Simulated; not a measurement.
## Electronic structure of CH$_{2}$AlF$_{2}$Li in real space

The calculation's input:

```
crystal:
  periodic: [false, false, false]
  atoms:
    - {symbol: C, position_ang: [-1.556903, 1.037349, -1.237834]}
    - {symbol: Al, position_ang: [-0.966801, -0.598927, -0.099444]}
    - {symbol: F, position_ang: [-0.574668, 2.058907, -0.789003]}
    - {symbol: F, position_ang: [-1.980448, -1.894475, -0.469458]}
    - {symbol: Li, position_ang: [0.552881, 1.392610, 0.435954]}
    - {symbol: H, position_ang: [-1.419750, 1.005310, -2.332129]}
    - {symbol: H, position_ang: [-2.534399, 1.506664, -1.033964]}
basis:
  gaussian:
    orbitals: def2-TZVPD
magnetization:
  spin_polarized: false
  initial_magnetization: 0
hamiltonian:
  xc: pbe0
output:
  forces: true
  orbitals: {seedname: orbitals}
```

Launched as:

```sh
dft run input.yaml --threads 2 --pin off --max-ram 4350MiB --events-out events.jsonl --progress --plain --runs-dir runs
```

Geometry: PBE0-D3(BJ)/def2-SVP.

Computed with isolated molecule in a Gaussian basis; Kohn-Sham density functional theory, functional PBE0.

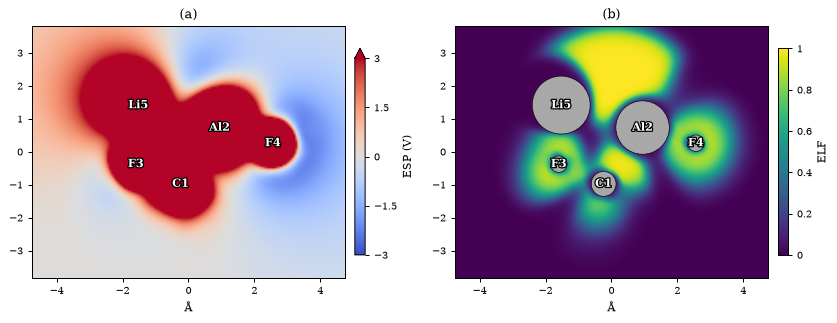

Figure 1. (a) molecular electrostatic potential; (b) electron localisation function on the plane of atoms C1, Al2 and F4. Grey discs cover the atomic cores in the ELF map.

What does the map show?

Answer. Atoms in the plane: C, Al, F and Li.
C–F (1.49 Å): the ELF peaks at about 0.80 between the atoms, as expected for a shared but strongly polarised pair.
Al–F (1.69 Å): the ELF peaks at about 0.85 in the valence shell of F, 0.5 Å from its nucleus, and is about 0.35 at the midpoint.
Li–F (1.79 Å): the ELF peaks at about 0.90 in the valence shell of F, 0.6 Å from its nucleus, and falls to about 0.05 next to Li; a largely ionic contact.
C–Al (2.08 Å): the ELF peaks at about 1 in the valence shell of C, 0.8 Å from its nucleus, and is about 0.90 at the midpoint.
The ELF also peaks beside F4, away from the bonds: lone-pair regions.
In this plane, outside the dense part of the molecule, the potential is most negative (−2.2 V) near F4.

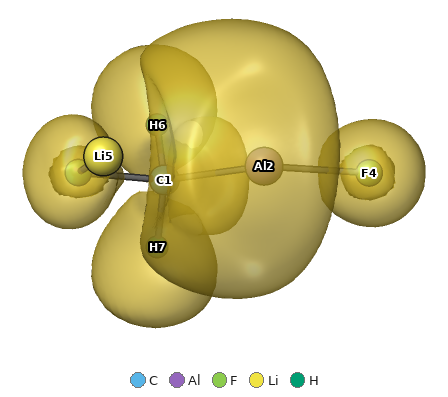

Figure 2. Isosurface of the electron localisation function at 0.75 (yellow), seen from one side. Only the valence region is drawn (cores and ρ < 0.01 e/Å³ removed).

What do the ELF domains correspond to?

Answer. At this value the surface marks out one region on F in which the atom's valence shell and bonds are merged, one lobe on Al, pointing away from the bonds (lone pairs), one region wrapped around F (its valence shell) and one joined region spread over several atoms (C, H), in which their bonds and any lone pairs are merged.

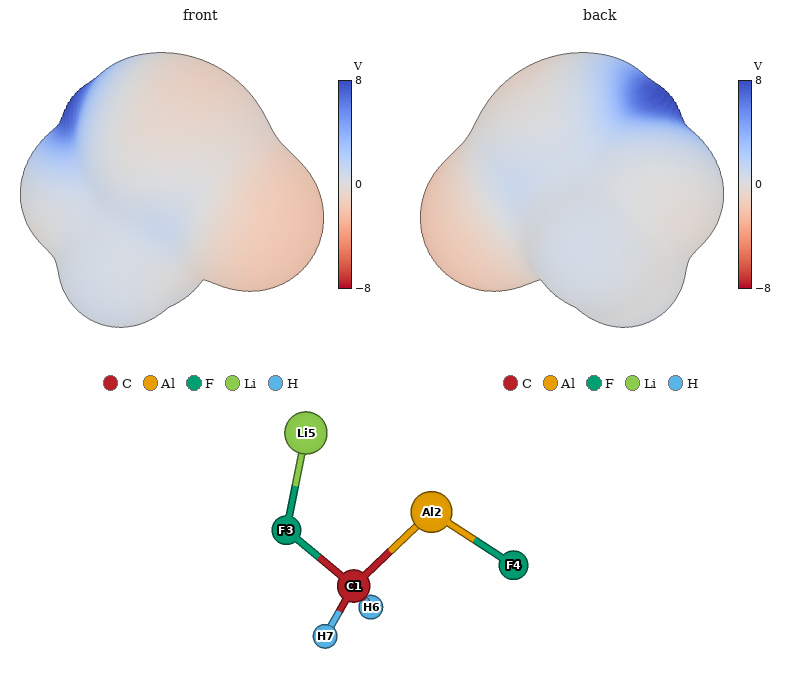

Figure 3. The electrostatic potential painted on the density surface at 0.001 e/bohr³, seen from the front and from behind; the colour scale runs from red (negative) to blue (positive). The bare structure is drawn below in the same view.

Which sites attract a positive test charge, and which a negative one?

Answer. A positive charge is drawn to the negative regions and a negative charge to the positive ones. The most negative region (about −1.8 V, or −42 kcal/mol for a unit charge) lies over F4, the most positive (about +7.8 V, or +180 kcal/mol for a unit charge) over Li5.

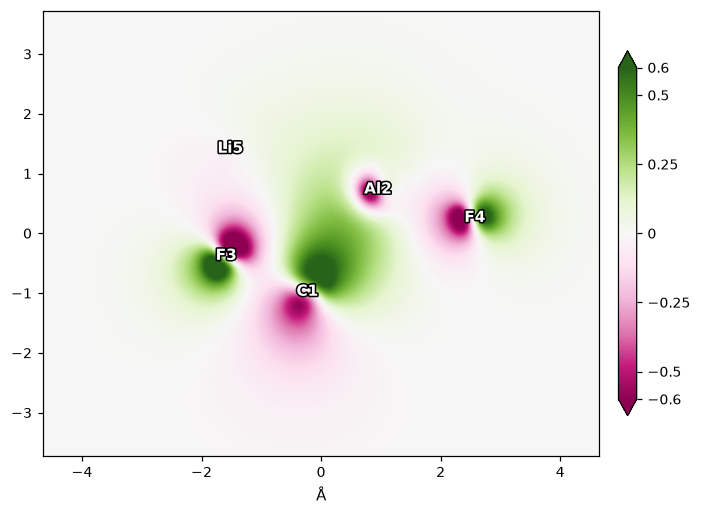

Figure 4. The HOMO−1 on the plane of atoms C1, Al2 and F4 (values in Å⁻³ᐟ²; the overall sign is arbitrary).

Describe this orbital and give its energy.

Answer. It lies mainly on C1 (about 35 %), Al2 (about 25 %), F3 (about 15 %) and F4 (about 10 %). Its energy is −8.51 eV.

The run behind this (7 atoms in its input) took 4.2 s of wall time on 2 threads of Arm Neoverse V2. The host was shared with other jobs. The program was a development build.
